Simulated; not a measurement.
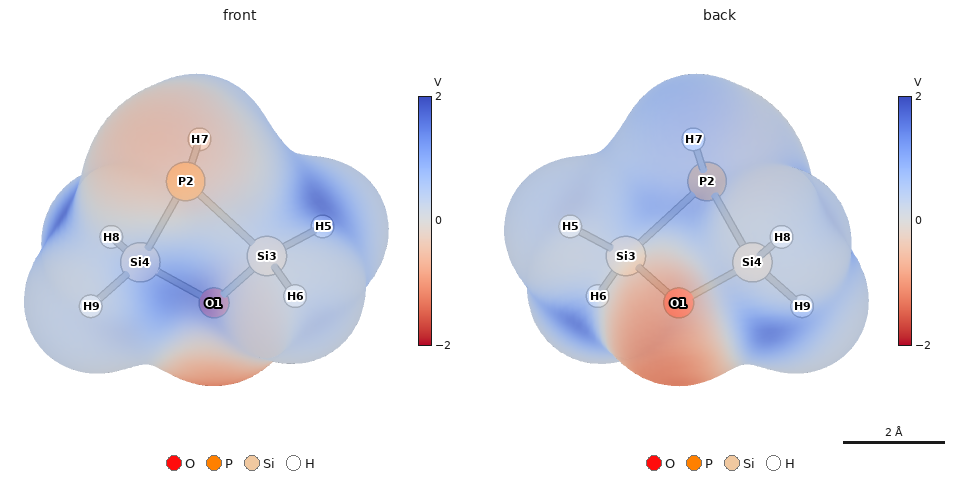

Figure 1: H5OPSi2. The electrostatic potential painted on the density surface at 0.002 e/bohr³, seen from the front and from behind; the colour scale runs from red (negative) to blue (positive).

Geometry: PBE0-D3(BJ)/def2-SVP.

Theory: isolated molecule in a Gaussian basis; Kohn-Sham density functional theory, functional PBE0.

| atom | x (Å) | y (Å) | z (Å) |
| --- | --- | --- | --- |
| O | -1.4440 | 0.0191 | -0.4292 |
| P | 1.2971 | 0.7667 | 0.3548 |
| Si | -0.1929 | -0.9587 | 0.1573 |
| Si | -0.7110 | 1.5449 | -0.4186 |
| H | 0.1996 | -2.0192 | -0.8139 |
| H | -0.5646 | -1.5798 | 1.4594 |
| H | 1.7671 | 0.5566 | -0.9810 |
| H | -0.6653 | 2.1606 | -1.7753 |
| H | -1.4013 | 2.4637 | 0.5293 |

> Describe the electrostatic potential map.

The most negative region (about −1.2 V) lies over O1, the most positive (about +1.6 V) over Si3 and Si4. O1 is a likely acceptor of a hydrogen bond.

Run time: the run behind this (9 atoms in its input) needed 28 s on one thread of Intel Xeon at 2.5 GHz (Skylake/Cascade Lake). The host was shared, so the time is rough. The program was a development build.
